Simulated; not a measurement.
# The band structure of Sc₂CCl₂ MXene monolayer

Sc₂CCl₂ MXene monolayer, with a = 3.413 Å in the plane. These bands were calculated with the PBE functional (a plane-wave cutoff of 420 eV and 18 × 18 × 1 k-points). Zero is the top of the valence band.

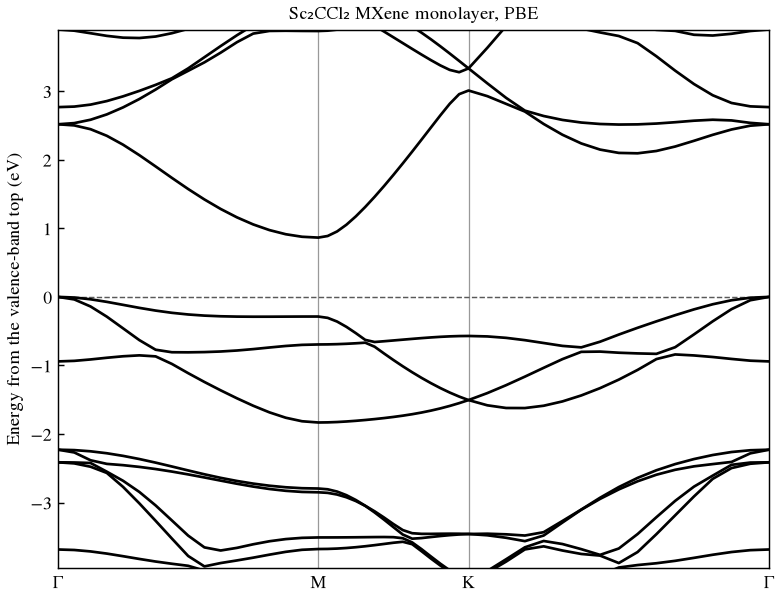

Along this path the valence-band top lies at Γ and the conduction-band bottom at M. That makes an indirect gap of 0.86 eV. Vertical transitions start at 1.15 eV, at M. The top valence bands (3 of them) reach down to −1.8 eV. Gaps from PBE tend to fall short of measured ones, often by a third or more.

The run (SCF, bands and DOS, PBE-D3(BJ), Sc2CCl2, 5 atoms, k-mesh 18×18×1, cutoff 420 eV) took 13 s on 2 threads of Intel Xeon Platinum 8559C (Emerald Rapids), shared host.
